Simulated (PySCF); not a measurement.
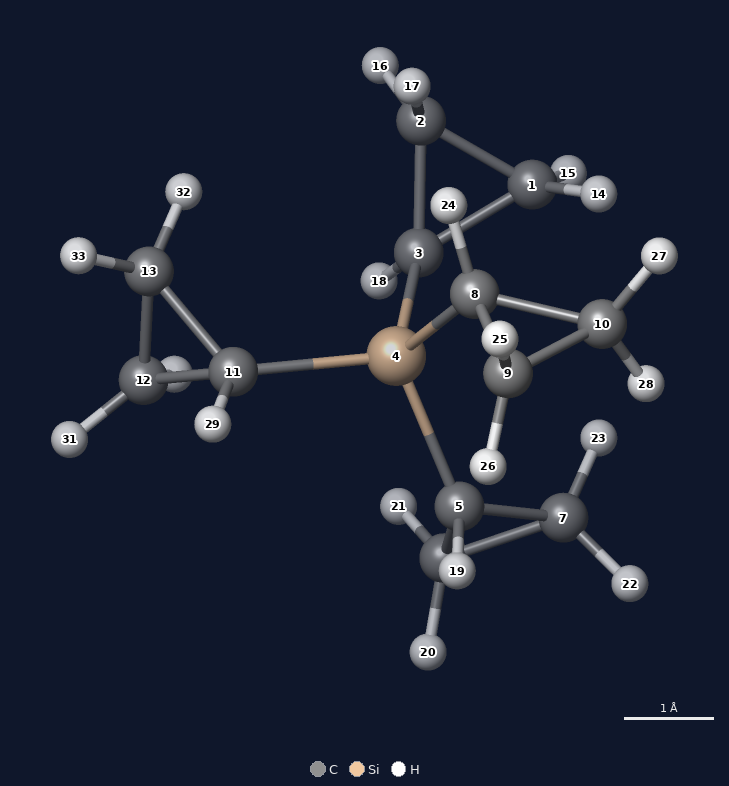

*The input geometry (ball-and-stick view, seen at a tilt; atoms are numbered from 1 in the order of the input).*

Bond lengths as drawn: C–C 1.49 to 1.50 Å, C–H 1.08 Å and C–Si 1.89 Å.

## NMR shielding calculation, with input and output: C$_{12}$H$_{20}$Si

The run: NMR shielding calculation of C$_{12}$H$_{20}$Si, SMILES C1CC1[Si](C1CC1)(C1CC1)C1CC1. Method and program: GIAO KT3/6-31G* NMR shielding, non-relativistic, gas phase (PySCF 2.14.0).

The geometry comes from this level: GFN2-xTB. Figures and captions count atoms from 1; the log counts them from 0 in places.

## The program's output
```
coarse grid: 27056 points
cycle   1  E = -768.7841596759  dE =  1.530e+00  |g| = 8.306e-01  |ddm| = 5.200e+00
cycle   2  E = -768.5757709724  dE =  2.084e-01  |g| = 1.218e+00  |ddm| = 2.499e+00
cycle   3  E = -768.9866508891  dE = -4.109e-01  |g| = 6.103e-02  |ddm| = 1.508e+00
cycle   4  E = -768.9874159891  dE = -7.651e-04  |g| = 2.639e-02  |ddm| = 9.424e-02
cycle   5  E = -768.9875733266  dE = -1.573e-04  |g| = 1.030e-02  |ddm| = 3.965e-02
cycle   6  E = -768.9876012587  dE = -2.793e-05  |g| = 1.053e-03  |ddm| = 1.217e-02
cycle   7  E = -768.9876015912  dE = -3.325e-07  |g| = 2.461e-04  |ddm| = 1.972e-03
final grid: 253864 points
cycle   8  E = -768.7431961361  dE = -2.420e-04  |g| = 2.627e-03  |ddm| = 6.354e-02
cycle   9  E = -768.7431957307  dE =  4.054e-07  |g| = 2.860e-03  |ddm| = 7.585e-03
cycle  10  E = -768.7431980434  dE = -2.313e-06  |g| = 5.703e-04  |ddm| = 4.138e-03
cycle  11  E = -768.7431981235  dE = -8.011e-08  |g| = 1.699e-04  |ddm| = 8.073e-04
cycle  12  E = -768.7431981309  dE = -7.434e-09  |g| = 4.973e-05  |ddm| = 2.518e-04
cycle  13  E = -768.7431981315  dE = -6.148e-10  |g| = 1.559e-05  |ddm| = 7.893e-05
```

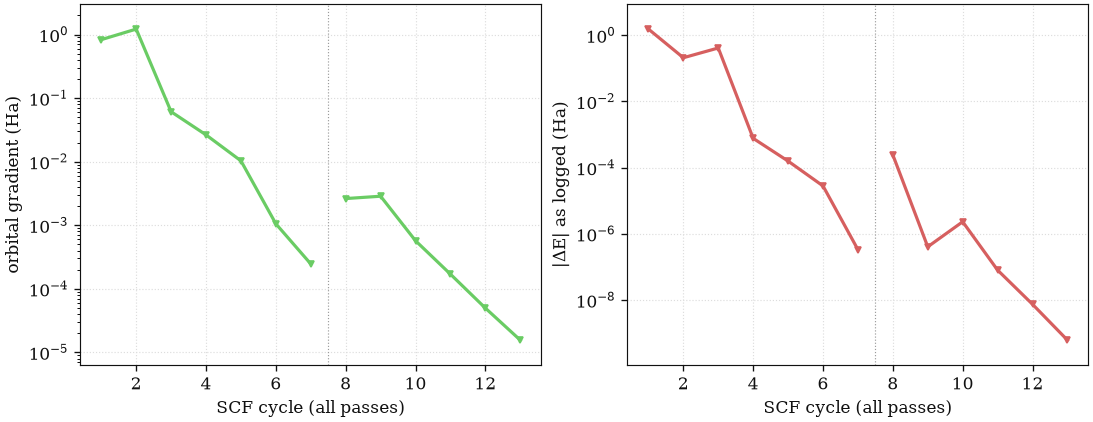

*Convergence of the self-consistent field: orbital gradient and size of the energy change against the SCF cycle. The dotted line marks the change from a coarse to the final integration grid.*

The first 7 cycles use a coarse grid, the final grid takes over at cycle 8, and the field converges after 13 cycles in all.

```
converged SCF energy = -768.7431981315

GIAO shielding tensors (ppm)
atom      isotropic    diamagn.    paramagn.     s11        s22        s33       span
  0 C      190.487     257.163     -66.676    163.567    184.068    223.827     60.260
  1 C      190.705     257.621     -66.915    164.528    184.483    223.106     58.578
  2 C      202.370     249.929     -47.558    173.638    197.975    235.498     61.860
  3 Si     393.919     883.693    -489.774    388.814    392.233    400.710     11.896
  4 C      197.586     248.627     -51.040    167.949    193.194    231.616     63.666
  5 C      190.646     257.424     -66.778    164.504    183.763    223.670     59.166
  6 C      189.299     257.258     -67.959    163.419    182.863    221.614     58.195
  7 C      197.976     248.099     -50.123    169.759    192.600    231.570     61.811
  8 C      191.010     257.763     -66.754    165.437    183.421    224.171     58.735
  9 C      189.083     257.068     -67.985    163.328    183.310    220.612     57.284
 10 C      193.231     246.539     -53.308    165.303    186.017    228.373     63.070
 11 C      189.300     257.267     -67.967    164.018    183.003    220.879     56.861
 12 C      189.218     257.253     -68.035    163.620    181.883    222.153     58.533
 13 H       32.004      34.699      -2.695     25.007     31.486     39.518     14.511
 14 H       32.079      32.045       0.035     26.557     27.270     42.412     15.856
 15 H       32.036      31.902       0.135     26.595     27.105     42.409     15.814
 16 H       32.221      34.467      -2.246     26.263     31.482     38.917     12.655
 17 H       33.317      34.178      -0.862     26.820     30.672     42.459     15.640
 18 H       32.920      32.944      -0.024     25.699     30.762     42.298     16.599
 19 H       31.879      31.694       0.185     25.954     27.295     42.389     16.435
 20 H       32.161      34.535      -2.374     25.759     31.690     39.033     13.275
 21 H       32.047      31.792       0.255     26.563     27.233     42.344     15.781
 22 H       31.986      34.724      -2.737     24.933     31.696     39.329     14.396
 23 H       32.898      33.211      -0.313     25.561     30.895     42.237     16.676
 24 H       31.914      31.581       0.333     25.894     27.309     42.539     16.645
 25 H       32.154      33.964      -1.809     25.442     31.717     39.305     13.863
 26 H       31.999      31.772       0.227     26.643     27.145     42.208     15.565
 27 H       31.942      34.409      -2.467     25.032     31.535     39.258     14.225
 28 H       32.449      31.905       0.544     25.075     30.112     42.160     17.085
 29 H       32.116      34.280      -2.164     25.832     31.761     38.754     12.923
 30 H       31.829      31.423       0.406     26.070     27.214     42.203     16.133
 31 H       31.883      33.996      -2.113     24.183     31.827     39.638     15.455
 32 H       31.898      31.342       0.556     25.894     27.375     42.425     16.531
```

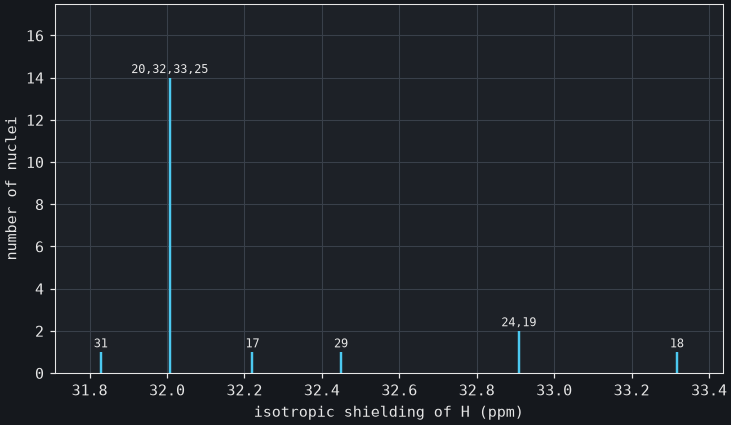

*Isotropic shieldings of the hydrogen nuclei in this fixed geometry, labelled by atom number; shielding grows to the right, so chemical shift grows to the left.*

The least shielded is H31 (31.8 ppm), the most shielded H18 (33.3 ppm).

The run was set up as follows.

## Input file
```
{"job": {"xc": "KT3", "basis": "6-31G*", "kind": "nmr", "pop": true}, "charge": 0, "multiplicity": 1}
C      0.228698    -0.718125    -2.558478
C     -1.171425    -0.210607    -2.489141
C     -0.556534    -0.867092    -1.284311
Si    -0.103160     0.142935     0.251373
C      1.237554    -0.774574     1.223862
C      1.192847    -2.269264     1.380798
C      2.237818    -1.647797     0.517822
C      0.543079     1.838289    -0.285036
C      1.401287     2.656432     0.638926
C      2.003927     2.039015    -0.577039
C     -1.620766     0.384691     1.355822
C     -2.602375    -0.734879     1.563556
C     -2.998835     0.455720     0.758685
H      1.028505     0.006225    -2.580944
H      0.426740    -1.602605    -3.146682
H     -1.940514    -0.745812    -3.027382
H     -1.323785     0.857533    -2.469819
H     -0.915607    -1.871618    -1.091788
H      1.626656    -0.245624     2.086183
H      1.491227    -2.693046     2.328270
H      0.392986    -2.811460     0.901025
H      3.260016    -1.645409     0.867685
H      2.146478    -1.763748    -0.551248
H     -0.128922     2.421925    -0.903483
H      1.258324     3.726857     0.656266
H      1.658743     2.241878     1.601174
H      2.281747     2.683773    -1.398329
H      2.668441     1.199615    -0.440557
H     -1.467062     1.019715     2.220718
H     -2.433584    -1.665777     1.044969
H     -3.035398    -0.862447     2.544514
H     -3.096918     0.335483    -0.308957
H     -3.707125     1.151619     1.183462
```

The first line tells a small driver script what to run in PySCF; the rest is the geometry in Å.

Launched with:
```bash
OMP_NUM_THREADS=1 python <driver script> task.json out
```

## Summary

| quantity | value |
| --- | --- |
| outcome | converged |
| total energy | −768.743198 hartree |
| HOMO | −5.95 eV |
| LUMO | 1.36 eV |
| dipole moment | 0.13 D |
| isotropic shielding, C | 189.1 to 202.4 ppm |
| isotropic shielding, Si | 393.9 ppm |
| isotropic shielding, H | 31.8 to 33.3 ppm |
| hardware | 1 CPU thread, shared host |
| wall time | 2.7 min |
| peak memory | 0.97 GiB |

Hardware: one thread of Arm Neoverse N1. The machine was shared with other jobs.
